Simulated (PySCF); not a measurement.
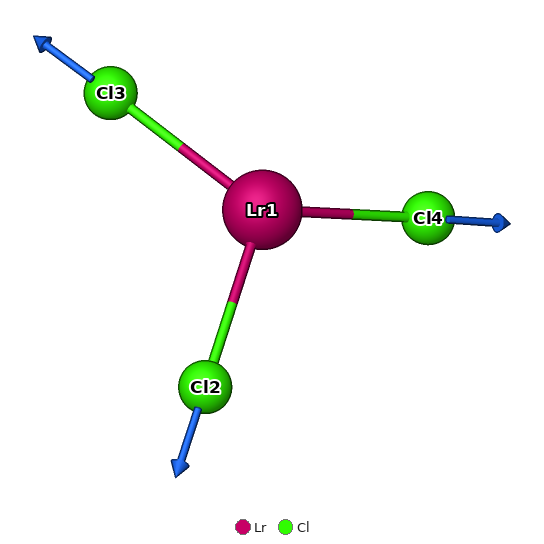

The arrows show one normal mode. The species is neutral and a spin singlet. Harmonic vibrations computed with RKS-based PBE, Lr Stuttgart RSC 1997 with ECP60, Cl def2-SVP; scalar-relativistic core potentials; density fitting (PySCF 2.14.0) at a stationary point of the same level.

### What kind of motion is it?

Mostly in-phase stretching of 3 Lr–Cl bonds.

### Estimate its harmonic wavenumber.

331 cm⁻¹, symmetry a1 in C3v, infrared intensity 2.3 km/mol; it is mode 4 of 6 counted from the lowest.

The search tried a few shapes and spins; others may lie lower.

Timing: the PySCF run behind this (4 atoms in its input) needed 60 s of wall time on 4 threads (processor not recorded).
